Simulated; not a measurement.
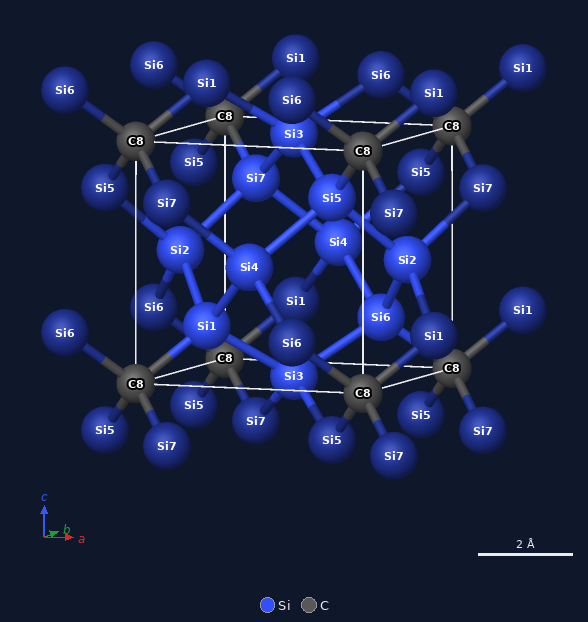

Fig. 1: The structure as given in the input (ball-and-stick view of the cell of the calculation, seen slightly off an axis; neighbours outside the cell are drawn fainter; atoms are numbered from 1 in the order of the input). An atom can appear more than once, as a periodic image.

## Si$_{7}$C: single-point calculation

The run: single-point calculation of Si$_{7}$C (P-43m, 8 atoms in the cell). Method and program: DFT, PBE, paw_fr, spin-orbit coupling.

Figures and captions count atoms from 1; the log counts them from 0 in places.

### Input
```yaml
crystal:
  lattice:
    - [5.1949596077, 0.0, 0.0]
    - [0.0, 5.1949596077, 0.0]
    - [0.0, 0.0, 5.1949596077]
  atoms:
    - { symbol: Si, position: [0.2243217188, 0.2243217188, 0.2243217188] }
    - { symbol: Si, position: [0.0, 0.5, 0.5] }
    - { symbol: Si, position: [0.5, 0.5, 0.0] }
    - { symbol: Si, position: [0.5, 0.0, 0.5] }
    - { symbol: Si, position: [0.7756782812, 0.2243217188, 0.7756782812] }
    - { symbol: Si, position: [0.7756782812, 0.7756782812, 0.2243217188] }
    - { symbol: Si, position: [0.2243217188, 0.7756782812, 0.7756782812] }
    - { symbol: C, position: [0.0, 0.0, 0.0] }
basis:
  ecutwfc: 420
kpoints:
  mp_grid: { grid: [8, 8, 8] }
hamiltonian:
  xc: pbe
  pseudopotentials: { kind: paw_fr }
scf:
  occupations: { method: fermi_dirac, width: 0.15 }
output:
  forces: true
  eigenvalues: true
  stress: true
magnetization:
  noncollinear: true
  spin_orbit: true
```

Run as:
```bash
dft run input.yaml --threads 4 --pin off --max-ram 12288MiB --backend cpu --events-out ev --progress --plain --runs-dir out
```

### Output
```
band count auto-derived: 50 (N_el = 32.0; filled up to band 32; 48 by the electrons, moments and atoms)
Engine: dft, aarch64-unknown-linux-gnu
Pseudopotentials: kind: paw_fr
Pseudopotential: Si, paw_fr, valence charge 4, recommended cutoff 420 eV (normal), Si.paw#standard-fr
Pseudopotential: C, paw_fr, valence charge 4, recommended cutoff 420 eV (normal), C.paw#standard-fr
Functional definition: PBE
  parameter kappa = 0.804
  parameter beta = 0.06672455060314922
  exchange = pbe_x(kappa = kappa, mu = beta*pi^2/3)
  correlation = pbe_c(beta = beta)
non-collinear run that drives no moment, with spin-orbit: no starting moment large enough to seed its density (crystal.atoms[].spin), no starting occupations that ask for one, no magnetisation constraint and no magnetic field, so the semilocal B_xc is pinned to zero
Crystal: 8 atoms, lattice volume = 140.200 Å³
Basis set: ecut = 420 eV, 2777 PW (Γ), exchange–correlation on 72×72×72 points (8 copies of the dense FFT grid, shifted against one another)
Bands: 50, of which v1, the nominal top of the filled ones, is band 32 counted from 1 (31 counted from 0)
Symmetry: 24 space group operations + 24 with time reversal
Magnetic group: BNS 215.71 (UNI 1573), of the structure as read, at distance tolerance 5.2e-5 Å
k-points: 35 of 512 (time reversal used)
Projection manifold: j_resolved (fully-relativistic pseudo-atomic orbitals)
Non-local potential: Si, projectors of the file, l = 0: 2, l = 1: 4, l = 2: 4
Non-local potential: C, projectors of the file, l = 0: 2, l = 1: 4, l = 2: 2
PAW form: soft (Blöchl's): semilocal exchange-correlation on the pseudo side does not see the compensation charge
PAW one-centre angular grid: Si, 110 points (default); XC on 64 Gauss nodes
PAW one-centre angular grid: C, 110 points (default); XC on 64 Gauss nodes
Initial density: superposition of atomic densities (chi_scale 0.1, normalization cell, long waves kept (reshape's long-wave potential 0.08 eV rms))
Initial wavefunctions: pseudopotential atomic-orbital guess
Functional: x = pbe(κ = 0.804, μ = 0.2195149727645171), c = pbe(β = 0.06672455060314922)
SCF iter   1: F=—  HF=-4701.356864 eV  |F-HF|=—  |Δ(HF+E_count)|=         —  Δρ=5.55e-2  dr2=4.65e0  dr2_m=0.00e0 (ungated)  ethr=3.10e-3  |M|=0.00e0 ∫|m|=0.00e0 μB  |m|>n=0.0e0 m-floor=0.0e0 τ_xc=0.0e0  β_m=0.30  ⟨swp⟩=7.5  Hψ=10059  notcnv=0
preconditioner: auto → Kerker (q_TF=auto, 2.133 Å⁻¹)  [metal: Δε(μ)=0.209 eV  Ē_g=8.721 eV  σ=0.150 eV  W_gap=0.33  n_scr=26 (ndim 8)  ℏωp=17.7 eV  f_vac=0.000  D(μ)=0.33/eV (n_scr^D=0)]
spin=Noncollinear: Kerker preconditioning applied to the charge; magnetization (m_x, m_y, m_z) channels mix plain (no charge-response kernel on spin).
SCF iter   2: F=—  HF=-4700.798143 eV  |F-HF|=—  |Δ(HF+E_count)|=   5.59e-1  Δρ=4.09e-2  dr2=2.57e0  dr2_m=0.00e0 (ungated)  ethr=3.10e-3  |M|=0.00e0 ∫|m|=0.00e0 μB  |m|>n=0.0e0 m-floor=0.0e0 τ_xc=0.0e0  β_m=0.65  ⟨swp⟩=2.4  Hψ=2789  notcnv=0
SCF iter   3: F=—  HF=-4700.141580 eV  |F-HF|=—  |Δ(HF+E_count)|=   6.57e-1  Δρ=6.97e-3  dr2=9.98e-2  dr2_m=0.00e0 (ungated)  ethr=3.10e-3  |M|=0.00e0 ∫|m|=0.00e0 μB  |m|>n=0.0e0 m-floor=0.0e0 τ_xc=0.0e0  β_m=0.67  ⟨swp⟩=3.5  Hψ=3902  notcnv=0
SCF iter   4: F=—  HF=-4700.130799 eV  |F-HF|=—  |Δ(HF+E_count)|=   1.08e-2  Δρ=2.63e-3  dr2=9.80e-3  dr2_m=0.00e0 (ungated)  ethr=3.12e-4  |M|=0.00e0 ∫|m|=0.00e0 μB  |m|>n=0.0e0 m-floor=0.0e0 τ_xc=0.0e0  β_m=0.84  ⟨swp⟩=2.3  Hψ=3042  notcnv=0  defer=16
SCF iter   5: F=—  HF=-4700.138358 eV  |F-HF|=—  |Δ(HF+E_count)|=   7.56e-3  Δρ=3.92e-4  dr2=2.98e-4  dr2_m=0.00e0 (ungated)  ethr=3.06e-5  |M|=0.00e0 ∫|m|=0.00e0 μB  |m|>n=0.0e0 m-floor=0.0e0 τ_xc=0.0e0  β_m=0.92  ⟨swp⟩=2.7  Hψ=3204  notcnv=0  defer=16
SCF iter   6: F=—  HF=-4700.138676 eV  |F-HF|=—  |Δ(HF+E_count)|=   3.19e-4  Δρ=6.64e-5  dr2=5.64e-6  dr2_m=0.00e0 (ungated)  ethr=9.31e-7  |M|=0.00e0 ∫|m|=0.00e0 μB  |m|>n=0.0e0 m-floor=0.0e0 τ_xc=0.0e0  β_m=0.96  ⟨swp⟩=2.0  Hψ=2890  notcnv=0  defer=16
SCF iter   7: F=—  HF=-4700.138714 eV  |F-HF|=—  |Δ(HF+E_count)|=   3.77e-5  Δρ=1.19e-5  dr2=3.49e-7  dr2_m=0.00e0 (ungated)  ethr=1.76e-8  |M|=0.00e0 ∫|m|=0.00e0 μB  |m|>n=0.0e0 m-floor=0.0e0 τ_xc=0.0e0  β_m=0.98  ⟨swp⟩=2.0  Hψ=2968  notcnv=0  defer=18
SCF iter   8: F=-4700.138714 eV  HF=-4700.138714 eV  |F-HF|=9.16e-9  |Δ(HF+E_count)|=   3.57e-7  Δρ=3.11e-6  dr2=2.53e-8  dr2_m=0.00e0 (ungated)  ethr=3.13e-10  |M|=0.00e0 ∫|m|=0.00e0 μB  |m|>n=0.0e0 m-floor=0.0e0 τ_xc=0.0e0  ⟨swp⟩=9.5  Hψ=8041  notcnv=0
SCF 1 converged in 8 iterations: F = -4700.138714 eV  dr2 = 2.53e-8
  greatest PAW one-centre occupation: 0.637 electrons in one spin orbital (limit 2), on the C atom at site 7 (counted from 0), in its partial waves of l = 0
```

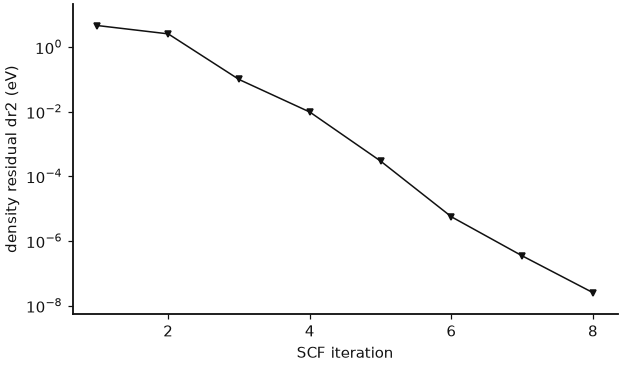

Fig. 2: Convergence of the self-consistent field: density residual dr2 against the SCF iteration. The residual falls at every step.

```
SCF converged after 8 iterations
Magnetization: |M| = 0.0000 μB,  M = (+0.0000, +0.0000, +0.0000) μB
Absolute magnetization: 0.0000 μB (∫|m|)
  site 0: m = (+0.0000, +0.0000, +0.0000) μB, |m| = 0.0000 μB  (R = 0.83 Å)
  site 1: m = (+0.0000, +0.0000, +0.0000) μB, |m| = 0.0000 μB  (R = 0.96 Å)
  site 2: m = (+0.0000, +0.0000, +0.0000) μB, |m| = 0.0000 μB  (R = 0.96 Å)
  site 3: m = (+0.0000, +0.0000, +0.0000) μB, |m| = 0.0000 μB  (R = 0.96 Å)
  site 4: m = (+0.0000, +0.0000, +0.0000) μB, |m| = 0.0000 μB  (R = 0.83 Å)
  site 5: m = (+0.0000, +0.0000, +0.0000) μB, |m| = 0.0000 μB  (R = 0.83 Å)
  site 6: m = (+0.0000, +0.0000, +0.0000) μB, |m| = 0.0000 μB  (R = 0.83 Å)
  site 7: m = (+0.0000, +0.0000, +0.0000) μB, |m| = 0.0000 μB  (R = 0.83 Å)
Free energy (F): -4700.138714 eV
Harris-Foulkes:  -4700.138714 eV  (|F-HF|=9.16e-9)
Internal energy: -4700.081521 eV  (E = F + TS)
E sigma→0 (E₀):  -4700.110118 eV
Entropy (-TS):   -0.057193 eV (-7.149 meV/atom)
Fermi energy:    7.165111 eV
--- Per-component energies (eV) ---
  E_band       = 48.684130
  E_kinetic    = 371.279331
  E_local      = -301.119445  (includes V_loc(G=0)·N_el)
  E_nonlocal   = 207.346338
  E_hartree    = 90.836474
  E_xc         = -434.524963
  E_vxc        = -387.105862  (∫ρ·V_xc dr)
  E_paw        = -3688.296366  (= ΣΔE_a)
  E_vpaw       = -23.388193  (= ΣTr[D̂ρ^β])
  E_aug_tail   = 0.000049  (compensation charges beyond the density's cutoff)
  E_ewald      = -945.602940
  E_smearing   = -0.057193  (= −TS)
  E_closure    = -0.000000  (closes the sum)
  Σ components = -4700.138714   (vs F -4700.138714, Δ=0.00e0)
--- Forces (eV/Å), atoms counted from 1 ---
  atom   1  Si    -0.00003764    -0.00003764    -0.00003764
  atom   2  Si    -0.00000000     0.00000000    -0.00000000
  atom   3  Si    -0.00000000     0.00000000     0.00000000
  atom   4  Si    -0.00000000    -0.00000000     0.00000000
  atom   5  Si     0.00003764    -0.00003764     0.00003764
  atom   6  Si     0.00003764     0.00003764    -0.00003764
  atom   7  Si    -0.00003764     0.00003764     0.00003764
  atom   8  C     -0.00000000     0.00000000     0.00000000
  max |Σ_I F_I| component: 8.56e-17 eV/Å
--- Stress (GPa, compression-positive) ---
       -0.000664       0.000000       0.000000
        0.000000      -0.000664      -0.000000
        0.000000      -0.000000      -0.000664
  P = ⅓ Tr σ = -0.0007 GPa (-0.007 kbar)
--- Band table (eV; the first three rows and the last of 35) ---
  k-point 0: bands = ["-6.3988", "-6.3988", "-3.1181", "-3.1181", "-1.0645", "-1.0645", "-1.0645", "-1.0645", "-1.0638", "-1.0638", "-0.7293", "-0.7293", "-0.7293", "-0.7293", "3.2475", "3.2475", "3.2475", "3.2475", "3.2569", "3.2569", "4.1753", "4.1753", "4.1753", "4.1753", "4.1757", "4.1757", "7.1377", "7.1377", "7.1759", "7.1759", "7.1793", "7.1793", "7.1793", "7.1793", "7.4092", "7.4092", "7.4092", "7.4092", "7.8886", "7.8886", "7.8886", "7.8886", "7.8918", "7.8918", "9.9563", "9.9563", "9.9907", "9.9907", "9.9907", "9.9907"]
  k-point 1: bands = ["-6.3482", "-6.3482", "-3.2292", "-3.2292", "-1.6130", "-1.6130", "-1.0343", "-1.0343", "-1.0329", "-1.0329", "-0.6923", "-0.6923", "0.0427", "0.0427", "3.1097", "3.1097", "3.1513", "3.1513", "3.1571", "3.1571", "3.8937", "3.8937", "4.1340", "4.1340", "4.1380", "4.1380", "6.6867", "6.6867", "6.8952", "6.8952", "6.9163", "6.9163", "7.3348", "7.3348", "7.6427", "7.6427", "7.8694", "7.8694", "8.1024", "8.1024", "8.2526", "8.2526", "8.2571", "8.2571", "9.7897", "9.7897", "10.3006", "10.3006", "10.3180", "10.3180"]
  k-point 2: bands = ["-6.2096", "-6.2096", "-3.5605", "-3.5605", "-1.9719", "-1.9719", "-0.9561", "-0.9561", "-0.9534", "-0.9534", "-0.5959", "-0.5959", "1.0505", "1.0505", "2.8340", "2.8340", "2.8738", "2.8738", "2.8780", "2.8780", "3.3572", "3.3572", "4.1652", "4.1652", "4.1699", "4.1699", "5.8088", "5.8088", "6.3825", "6.3825", "6.3971", "6.3971", "7.4950", "7.4950", "8.1672", "8.1672", "8.7476", "8.7476", "8.9506", "8.9506", "9.1342", "9.1342", "9.1394", "9.1394", "9.4076", "9.4076", "11.0611", "11.0611", "11.0718", "11.0718"]
  k-point 34: bands = ["-5.5179", "-5.5179", "-2.7162", "-2.7162", "-2.7162", "-2.7162", "-2.7154", "-2.7154", "-0.6276", "-0.6276", "-0.6276", "-0.6276", "-0.6252", "-0.6252", "0.0278", "0.0278", "4.4206", "4.4206", "4.4283", "4.4283", "4.4283", "4.4283", "6.0574", "6.0574", "6.0824", "6.0824", "6.0824", "6.0824", "6.6895", "6.6895", "6.6895", "6.6895", "6.7505", "6.7505", "9.4372", "9.4372", "9.4372", "9.4372", "9.4372", "9.4372", "10.3738", "10.3738", "10.3738", "10.3738", "10.7503", "10.7503", "10.7641", "10.7641", "10.7641", "10.7641"]
```

### Results in brief

```csv
quantity,value
outcome,converged
space group (tolerance 0.01 Å),P-43m (215)
electrons treated,32
free energy,−4700.1387 eV
Fermi energy,7.165 eV
gap on the k-point mesh,none (metallic)
net moment of the cell,0.00 μB
integrated absolute moment,0.00 μB
pressure,0.00 GPa
largest force (length of the vector),under 0.001 eV/Å
hardware,"4 threads of Arm Neoverse V2, 24 GiB of memory available, shared host"
wall time,16 s (CPU time 62 s)
peak memory,1.1 GiB
```

### Notes

Settings chosen away from the usual ones: hamiltonian.pseudopotentials set to {"kind": "paw_fr"}; magnetization set to {"noncollinear": true, "spin_orbit": true}. Results for this metal are sensitive to the k-point mesh.
